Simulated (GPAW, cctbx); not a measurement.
# Structure factors of ZrO₂ by PBE, LDA, RPBE and r²SCAN

ZrO₂ (space group P2₁/c, No. 14); a = 5.170 Å, b = 5.242 Å, c = 5.353 Å and β = 99.6°. The same cell was run with PBE, LDA, RPBE and r²SCAN in GPAW, and the bars show how far three structure factors of the conventional cell lie from those by PBE. The geometry is the one relaxed with PBE. Core electrons are frozen as in free atoms, for r²SCAN as in those by PBE.

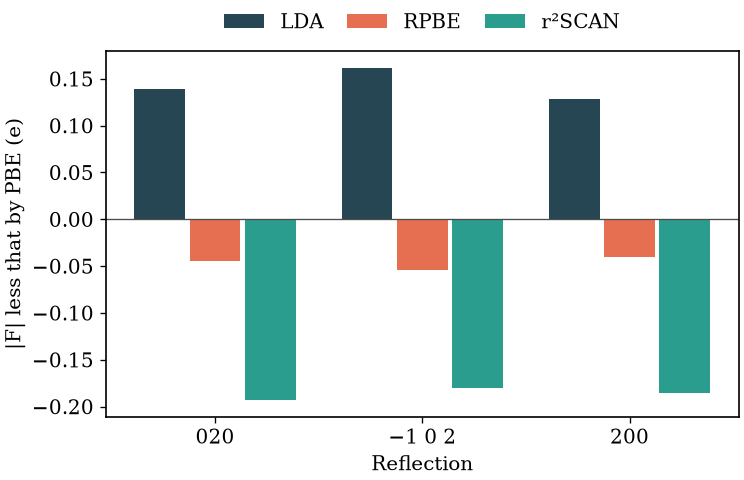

| functional | F(020) (e) | F(−1 0 2) (e) | F(200) (e) |
| --- | --- | --- | --- |
| PBE | 70.179 | 37.303 | 83.443 |
| LDA | 70.318 | 37.465 | 83.572 |
| RPBE | 70.134 | 37.249 | 83.403 |
| r²SCAN | 69.986 | 37.123 | 83.258 |

The largest difference is −0.193 e, by r²SCAN on 020. For comparison, bonding itself changes |F| of 020 by −2.556 e with PBE, so the choice of functional is a small correction to it.

Unless a measurement is named, the values are calculated.

What the underlying runs cost (ZrO2), on shared hosts:

| program | run | level | atoms | k-mesh | cutoff | hardware | runs | wall time |
| --- | --- | --- | --- | --- | --- | --- | --- | --- |
| GPAW | SCF and density | PBE | 12 | 4×4×4 | 550 eV | 8 MPI ranks of Arm Neoverse N1 | 1 | 2.5 min |
| cctbx | structure factors | – | – | – | – | 1 thread of Arm Neoverse N1 | 4 | 0.41 to 0.59 s each |
| GPAW | SCF and density | LDA | 12 | 4×4×4 | 550 eV | 8 MPI ranks of Arm Neoverse N1 | 1 | 92 s |
| GPAW | SCF and density | RPBE | 12 | 4×4×4 | 550 eV | 8 MPI ranks of Arm Neoverse N1 | 1 | 3.4 min |
| GPAW | SCF and density | r2SCAN | 12 | 4×4×4 | 550 eV | 8 MPI ranks of Arm Neoverse N1 | 1 | 13 min |

Each time is that of one step. Some steps read the files of earlier runs, which need not all be listed here.
